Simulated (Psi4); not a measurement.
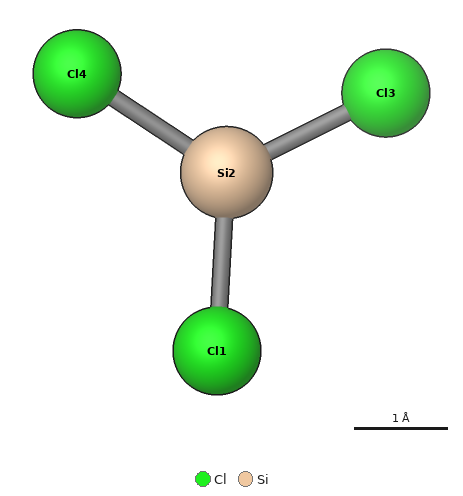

Figure 1. The structure (ball-and-stick view, seen on its broad side; atoms are numbered from 1 in the order of the input).

**Energy and gradient calculation of SiCl$_{3}$ (charge +1)**

SiCl$_{3}$, charge +1, SMILES Cl[Si+](Cl)Cl, computed with wB97X-D/cc-pVDZ, RKS (Psi4 1.11).

The geometry comes from this level: PBE0-D4/def2-TZVP.

## The input (cl3si.py)
```python
import psi4

psi4.set_memory(1600000000)
psi4.set_num_threads(1)
psi4.core.set_output_file('psi4.out', False)

molecule = psi4.geometry("""
1 1
Cl    -1.556000    -0.622300     0.990900
Si     0.000000    -0.000100    -0.000100
Cl     1.772000    -0.669600     0.449500
Cl    -0.216000     1.292000    -1.440300
units angstrom
symmetry c1
""")

options = {'basis': 'cc-pVDZ', 'scf_type': 'df', 'guess': 'gwh'}
psi4.set_options(options)

E = psi4.gradient('wb97x-d')
print('gradient / Eh bohr^-1')
print(E.np.round(6))
for k, v in sorted(psi4.core.scalar_variables().items()):
    print(f'{k:45s} {v:18.10f}')
```

Run on 1 thread of Intel Xeon (Sapphire Rapids), 16 GiB of memory available, shared host.

Run as:
```bash
python cl3si.py
```

## Output
```
gradient() will perform analytic gradient computation.

   => Loading Basis Set <=

    Name: CC-PVDZ
    Role: ORBITAL
    Keyword: BASIS

   => WB97X-D: Empirical Dispersion <=

    Chai and Head-Gordon Dispersion Correction

        s6 =       1.000000

         ---------------------------------------------------------
                                   SCF
                              RKS Reference
                        1 Threads,   1525 MiB Core
         ---------------------------------------------------------

  ==> Geometry <==

    Molecular point group: c1
    Full point group: C1

    Geometry (in Angstrom), charge = 1, multiplicity = 1:

       Center              X                  Y                   Z               Mass
    ------------   -----------------  -----------------  -----------------  -----------------
         CL          -1.556000000000    -0.622305261697     0.990894738303    34.968852682000
         SI           0.000000000000    -0.000105261697    -0.000105261697    27.976926534650
         CL           1.772000000000    -0.669605261697     0.449494738303    34.968852682000
         CL          -0.216000000000     1.291994738303    -1.440305261697    34.968852682000

  Running in c1 symmetry.

  Rotational constants: A =      0.08479  B =      0.08479  C =      0.04239 [cm^-1]
  Rotational constants: A =   2542.00612  B =   2541.86940  C =   1270.96888 [MHz]
  Nuclear repulsion =  330.127150927455659

  Charge       = 1
  Multiplicity = 1
  Electrons    = 64
  Nalpha       = 32
  Nbeta        = 32

  ==> Algorithm <==

  SCF Algorithm Type is DF.
  DIIS enabled.
  MOM disabled.
  Fractional occupation disabled.
  Guess Type is GWH.
  Energy threshold   = 1.00e-08
  Density threshold  = 1.00e-08
  Integral threshold = 1.00e-12

  ==> Primary Basis <==

  Basis Set: CC-PVDZ
    Blend: CC-PVDZ
    Number of shells: 32
    Number of basis functions: 72
    Number of Cartesian functions: 76
    Spherical Harmonics?: true
    Max angular momentum: 2

  ==> DFT Potential <==

   => LibXC <=

    Version 7.1.2

   => Composite Functional: WB97X-D <=

    wB97X-D Hyb-GGA Exchange-Correlation Functional

    Deriv               =              1
    GGA                 =           TRUE
    Meta                =          FALSE

    Exchange Hybrid     =           TRUE
    MP2 Hybrid          =          FALSE

   => Exchange-Correlation Functionals <=

    1.0000   wB97X-D range-separated functional

   => Exact (HF) Exchange <=

    0.7780            HF,LR [omega = 0.2000]
    0.2220               HF

   => LibXC Density Thresholds  <==

    XC_HYB_GGA_XC_WB97X_D:  1.00E-14

   => Molecular Quadrature <=

    Radial Scheme          =       TREUTLER
    Pruning Scheme         =           NONE
    Nuclear Scheme         =       TREUTLER

    Blocking Scheme        =         OCTREE
    BS radius alpha        =              1
    Pruning alpha          =              1
    Radial Points          =             75
    Spherical Points       =            302
    Total Points           =          83428
    Total Blocks           =            707
    Max Points             =            256
    Max Functions          =             72
    Weights Tolerance      =       1.00E-15

   => Loading Basis Set <=

    Name: (CC-PVDZ AUX)
    Role: JKFIT
    Keyword: DF_BASIS_SCF

  ==> Integral Setup <==

  DFHelper Memory: AOs need 0.054 GiB; user supplied 0.964 GiB.
  SCF_SUBTYPE=INCORE selected. In-core MEM_DF algorithm will be used.
  Using in-core AOs.

  ==> MemDFJK: Density-Fitted J/K Matrices <==

    J tasked:                   Yes
    K tasked:                   Yes
    wK tasked:                  Yes
    Omega:                2.000E-01
    Memory [MiB]:               987
    Algorithm:                 Core
    Schwarz Cutoff:           1E-12
    Mask sparsity (%):       0.0000
    Fitting Condition:        1E-10

   => Auxiliary Basis Set <=

  Basis Set: (CC-PVDZ AUX)
    Blend: CC-PVDZ-JKFIT
    Number of shells: 144
    Number of basis functions: 448
    Number of Cartesian functions: 520
    Spherical Harmonics?: true
    Max angular momentum: 3

  Cached 100.0% of DFT collocation blocks in 0.153 [GiB].

  Minimum eigenvalue in the overlap matrix is 1.7098366236E-02.
  Reciprocal condition number of the overlap matrix is 5.2860258137E-03.
    Using symmetric orthogonalization.

  ==> Pre-Iterations <==

  SCF Guess: Generalized Wolfsberg-Helmholtz applied to core Hamiltonian.

   -------------------------------------------------------
    Irrep   Nso     Nmo     Nalpha   Nbeta   Ndocc  Nsocc
   -------------------------------------------------------
     A         72      72      32      32      32       0
   -------------------------------------------------------
    Total      72      72      32      32      32       0
   -------------------------------------------------------

  ==> Iterations <==

                           Total Energy        Delta E     RMS |[F,P]|

   @DF-RKS iter   1: -1667.46158438210455   -1.66746e+03   5.33399e-02 ADIIS/DIIS
   @DF-RKS iter   2: -1669.38663888161318   -1.92505e+00   1.25276e-02 ADIIS/DIIS
   @DF-RKS iter   3: -1669.48637795580998   -9.97391e-02   1.17532e-02 ADIIS/DIIS
   @DF-RKS iter   4: -1669.88777869286650   -4.01401e-01   5.75768e-04 ADIIS/DIIS
   @DF-RKS iter   5: -1669.88924426038466   -1.46557e-03   1.19368e-04 ADIIS/DIIS
   @DF-RKS iter   6: -1669.88931378681832   -6.95264e-05   3.31081e-05 DIIS
   @DF-RKS iter   7: -1669.88932009141627   -6.30460e-06   8.53654e-06 DIIS
   @DF-RKS iter   8: -1669.88932065905715   -5.67641e-07   1.50004e-06 DIIS
   @DF-RKS iter   9: -1669.88932067732048   -1.82633e-08   3.87475e-07 DIIS
   @DF-RKS iter  10: -1669.88932067818314   -8.62656e-10   1.59754e-07 DIIS
   @DF-RKS iter  11: -1669.88932067836345   -1.80307e-10   3.03335e-08 DIIS
   @DF-RKS iter  12: -1669.88932067837709   -1.36424e-11   6.45424e-09 DIIS
  Energy and wave function converged.

  ==> Post-Iterations <==

   Electrons on quadrature grid:
      Ntotal   =   63.9999949519 ; deviation = -5.048e-06

    Orbital Energies [Eh]
    ---------------------

    Doubly Occupied:

       1A   -101.973656     2A   -101.973637     3A   -101.973623
       4A    -66.676838     5A     -9.847714     6A     -9.847697
       7A     -9.847676     8A     -7.593303     9A     -7.593272
      10A     -7.593247    11A     -7.586369    12A     -7.586364
      13A     -7.586355    14A     -7.584813    15A     -7.584801
      16A     -7.584793    17A     -5.779650    18A     -4.127030
      19A     -4.122924    20A     -4.122920    21A     -1.226220
      22A     -1.184668    23A     -1.184662    24A     -0.861751
      25A     -0.760811    26A     -0.760804    27A     -0.714825
      28A     -0.675921    29A     -0.675917    30A     -0.663828
      31A     -0.663822    32A     -0.639232

    Virtual:

      33A     -0.244550    34A     -0.220711    35A     -0.080555
      36A     -0.080543    37A      0.034029    38A      0.099782
      39A      0.099788    40A      0.120470    41A      0.120480
      42A      0.150402    43A      0.201713    44A      0.201720
      45A      0.237523    46A      0.412997    47A      0.413006
      48A      0.422609    49A      0.425698    50A      0.425711
      51A      0.465059    52A      0.476252    53A      0.534024
      54A      0.534030    55A      0.560965    56A      0.560985
      57A      0.563167    58A      0.584597    59A      0.598996
      60A      0.599018    61A      0.626007    62A      0.671869
      63A      0.676365    64A      0.683975    65A      0.684001
      66A      0.770799    67A      0.770806    68A      0.982157
      69A      0.982178    70A      1.150885    71A      1.169316
      72A      1.169320

    Final Occupation by Irrep:
              A
    DOCC [    32 ]
    NA   [    32 ]
    NB   [    32 ]

  @DF-RKS Final Energy: -1669.88932067837709

   => Energetics <=

    Nuclear Repulsion Energy =            330.1271509274556593
    One-Electron Energy =               -2949.6935642341873063
    Two-Electron Energy =                1026.8562407472677478
    DFT Exchange-Correlation Energy =     -77.1783659014009089
    Empirical Dispersion Energy =          -0.0007822175122615
    VV10 Nonlocal Energy =                  0.0000000000000000
    Total Energy =                      -1669.8893206783770893

Computation Completed

Properties will be evaluated at   0.000000,   0.000000,   0.000000 [a0]

Properties computed using the SCF density matrix

 Multipole Moments:

 ------------------------------------------------------------------------------------
     Multipole            Electronic (a.u.)      Nuclear  (a.u.)        Total (a.u.)
 ------------------------------------------------------------------------------------

 L = 1.  Multiply by 2.5417464519 to convert [e a0] to [Debye]
 Dipole X            :          0.0000661            0.0000000            0.0000661
 Dipole Y            :         -0.0000930           -0.0000794           -0.0001724
 Dipole Z            :         -0.0001158           -0.0000794           -0.0001952
 Magnitude           :                                                    0.0002687

 ------------------------------------------------------------------------------------

	total time  =          4 seconds =       0.07 minutes

         ------------------------------------------------------------
                                   SCF GRAD
         ------------------------------------------------------------

  ==> Geometry <==

    Molecular point group: c1
    Full point group: C1

    Geometry (in Angstrom), charge = 1, multiplicity = 1:

       Center              X                  Y                   Z               Mass
    ------------   -----------------  -----------------  -----------------  -----------------
         CL          -1.556000000000    -0.622305261697     0.990894738303    34.968852682000
         SI           0.000000000000    -0.000105261697    -0.000105261697    27.976926534650
         CL           1.772000000000    -0.669605261697     0.449494738303    34.968852682000
         CL          -0.216000000000     1.291994738303    -1.440305261697    34.968852682000

  Nuclear repulsion =  330.127150927455659

  ==> Basis Set <==

  Basis Set: CC-PVDZ
    Blend: CC-PVDZ
    Number of shells: 32
    Number of basis functions: 72
    Number of Cartesian functions: 76
    Spherical Harmonics?: true
    Max angular momentum: 2

  ==> DFJKGrad: Density-Fitted SCF Gradients <==

    Gradient:                    1
    J tasked:                  Yes
    K tasked:                  Yes
    wK tasked:                 Yes
    Omega:               2.000E-01
    Integrals threads:           1
    Memory [MiB]:             1144
    Schwarz Cutoff:          1E-12
    Fitting Condition:       1E-10

   => Auxiliary Basis Set <=

  Basis Set: (CC-PVDZ AUX)
    Blend: CC-PVDZ-JKFIT
    Number of shells: 144
    Number of basis functions: 448
    Number of Cartesian functions: 520
    Spherical Harmonics?: true
    Max angular momentum: 3

  ==> DFT Potential <==

   => LibXC <=

    Version 7.1.2

   => Composite Functional: WB97X-D <=

    wB97X-D Hyb-GGA Exchange-Correlation Functional

    Deriv               =              1
    GGA                 =           TRUE
    Meta                =          FALSE

    Exchange Hybrid     =           TRUE
    MP2 Hybrid          =          FALSE

   => Exchange-Correlation Functionals <=

    1.0000   wB97X-D range-separated functional

   => Exact (HF) Exchange <=

    0.7780            HF,LR [omega = 0.2000]
    0.2220               HF

   => LibXC Density Thresholds  <==

    XC_HYB_GGA_XC_WB97X_D:  1.00E-14

   => Molecular Quadrature <=

    Radial Scheme          =       TREUTLER
    Pruning Scheme         =           NONE
    Nuclear Scheme         =       TREUTLER

    Blocking Scheme        =         OCTREE
    BS radius alpha        =              1
    Pruning alpha          =              1
    Radial Points          =             75
    Spherical Points       =            302
    Total Points           =          83428
    Total Blocks           =            707
    Max Points             =            256
    Max Functions          =             72
    Weights Tolerance      =       1.00E-15

  -Total Gradient:
     Atom            X                  Y                   Z
    ------   -----------------  -----------------  -----------------
       1        0.010958860689     0.004390972729    -0.006980665741
       2       -0.000007974884     0.000033179000    -0.000057619024
       3       -0.012614812705     0.004777428605    -0.003204740882
       4        0.001482827619    -0.009015609850     0.010062622000

	total time  =          3 seconds =       0.05 minutes
```

## Standard output
```
gradient / Eh bohr^-1
[[ 1.0959e-02  4.3910e-03 -6.9810e-03]
 [-8.0000e-06  3.3000e-05 -5.8000e-05]
 [-1.2615e-02  4.7770e-03 -3.2050e-03]
 [ 1.4830e-03 -9.0160e-03  1.0063e-02]]
CURRENT ENERGY                                  -1669.8893206784
CURRENT REFERENCE ENERGY                        -1669.8893206784
DD SOLVATION ENERGY                                 0.0000000000
DFT FUNCTIONAL TOTAL ENERGY                     -1669.8885384609
DFT TOTAL ENERGY                                -1669.8893206784
DFT VV10 ENERGY                                     0.0000000000
DFT XC ENERGY                                     -77.1783659014
DISPERSION CORRECTION ENERGY                       -0.0007822175
GRID ELECTRONS ALPHA                               31.9999974760
GRID ELECTRONS BETA                                31.9999974760
GRID ELECTRONS TOTAL                               63.9999949519
NUCLEAR REPULSION ENERGY                          330.1271509275
ONE-ELECTRON ENERGY                             -2949.6935642342
PCM POLARIZATION ENERGY                             0.0000000000
PE ENERGY                                           0.0000000000
SCF ITERATION ENERGY                            -1669.8893206784
SCF ITERATIONS                                     12.0000000000
SCF TOTAL ENERGY                                -1669.8893206784
TWO-ELECTRON ENERGY                              1026.8562407473
WB97X-D DISPERSION CORRECTION ENERGY               -0.0007822175
XC GRID RADIAL POINTS                              75.0000000000
XC GRID SPHERICAL POINTS                          302.0000000000
XC GRID TOTAL POINTS                            83428.0000000000
```

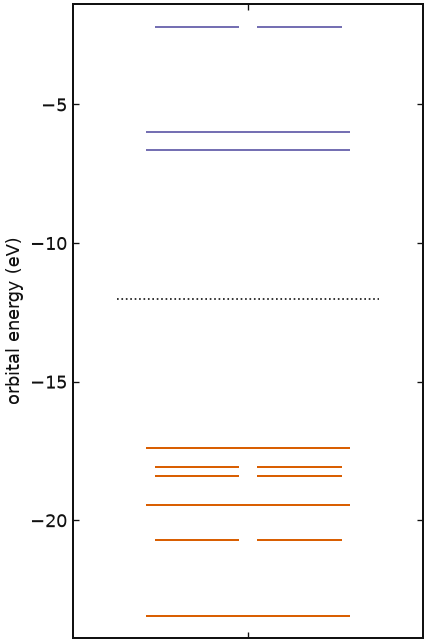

Figure 2. Orbital energies near the frontier; the dotted line parts filled from empty levels, and levels within 0.02 eV of each other stand side by side. Highest filled −17.39 eV, lowest empty −6.65 eV, 10.74 eV apart.

## Summary

| quantity | value |
| --- | --- |
| outcome | converged |
| total energy | −1669.889321 hartree |
| dispersion energy | −0.000782 hartree |
| basis functions | 72 |
| largest force | 0.713 eV/Å |
| HOMO | −17.39 eV |
| LUMO | −6.65 eV |
| wall time | 8.1 s |
| peak memory | 0.47 GiB |
